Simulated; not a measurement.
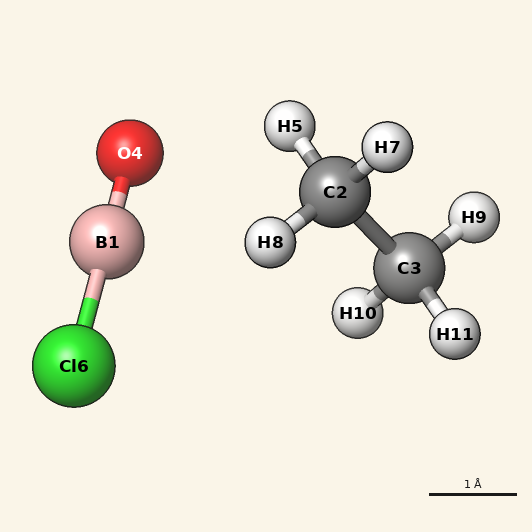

Atoms carry their numbers in the input. The geometry was computed by an optimisation with PBE0-D4/def2-TZVP. No frequency run is at hand to confirm it as a minimum.

List the bonds and their lengths.

```csv
bond,length (Å)
B1–O4,1.204
B1–Cl6,1.680
C2–C3,1.519
C2–H5,1.092
C2–H7,1.092
C2–H8,1.093
C3–H9,1.092
C3–H10,1.093
C3–H11,1.093
```

Cost: the PBE0-D4/def2-TZVP run behind this (11 atoms in its input) took 82 s of wall time on 4 threads of Arm Neoverse V2. The host was shared, so the time is rough. The program was a development build.
